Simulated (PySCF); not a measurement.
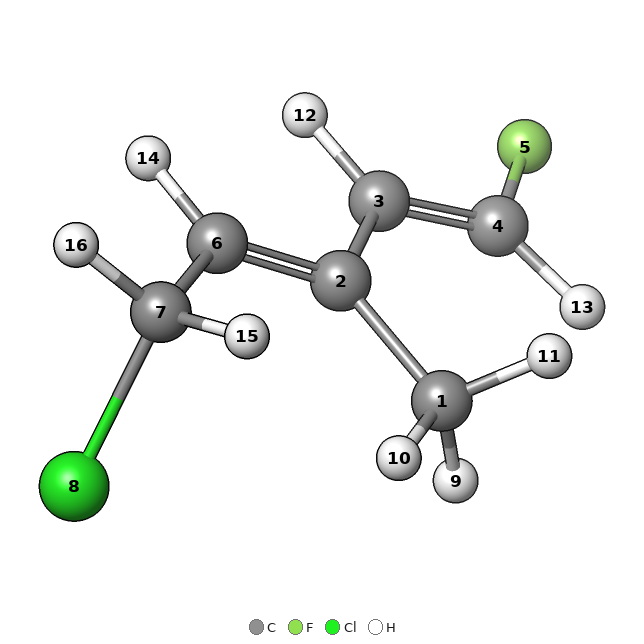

Numbered structure. The computed structure is the end point of a GFN2-xTB optimisation. No frequency run is at hand to confirm it as a minimum.

What are the angles C1–C2–C3, C2–C1–H10, C2–C6–C7, C2–C6–H14, C3–C2–C6, C3–C4–F5, C3–C4–H13, C4–C3–H12, F5–C4–H13, C6–C7–Cl8, C6–C7–H16, C7–C6–H14?

```tsv
angle	degrees
C1–C2–C3	117.7
C2–C1–H10	111.6
C2–C6–C7	126.0
C2–C6–H14	118.8
C3–C2–C6	118.6
C3–C4–F5	121.0
C3–C4–H13	127.5
C4–C3–H12	118.1
F5–C4–H13	111.5
C6–C7–Cl8	110.3
C6–C7–H16	111.4
C7–C6–H14	115.2
```

Run time: the TDDFT CAM-B3LYP/def2-SVPD run behind this (16 atoms in its input) took 2 min (wall time) on one thread of Intel Xeon at 2.7 GHz, with a peak memory of 1.1 GiB. The host was shared, so the time is rough.
